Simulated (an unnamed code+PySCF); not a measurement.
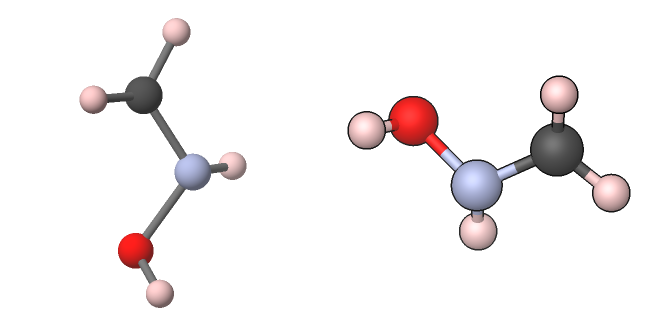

Simulated data, not a measurement (program: the unnamed code+PySCF).

Two views of one molecule. Colours: hydrogen pink, carbon dark grey, nitrogen light blue, oxygen red.

The species is neutral and a spin doublet. Geometry: a fixed input geometry, not necessarily a minimum.

> Which formula does it have?

CH4NO, 7 atoms: 1 carbon, 4 hydrogen, 1 nitrogen and 1 oxygen.

> Count the bonded pairs by element.

2 C–H, 1 C–N, 1 N–O, 1 N–H, 1 O–H.

> Describe its rings.

It has no ring.

> What is its SMILES?

[CH2]NO
